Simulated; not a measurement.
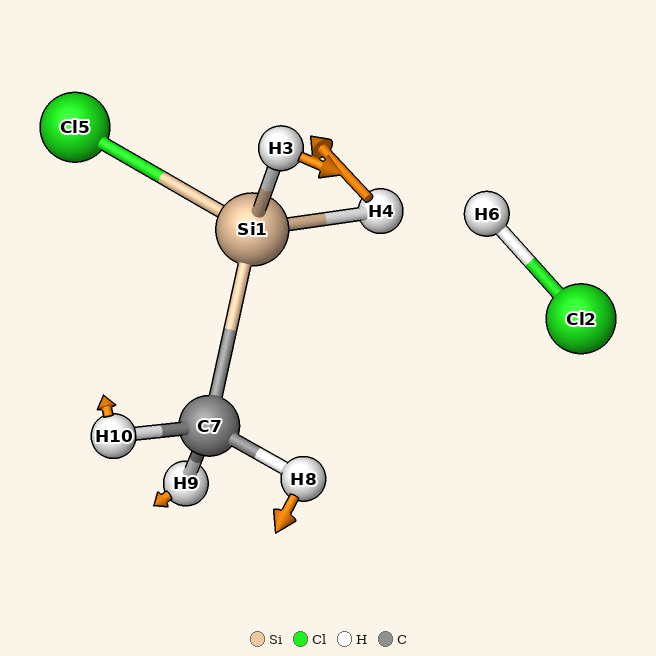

The arrows show one normal mode. Harmonic vibrations computed with RKS PBE0-D4/def2-TZVP at a stationary point of the same level.

Question: Describe the motion.

Answer: Mostly Cl–Si–H bending.

Question: At what wavenumber does it lie?

Answer: 695 cm⁻¹; it is mode 10 of 24 counted from the lowest.

Timing: a run of the PBE0-D4/def2-TZVP vibrational analysis behind this (10 atoms in its input) took 1.8 min of wall time on 4 threads of Arm Neoverse V1. The host was shared, and the program was a development build.
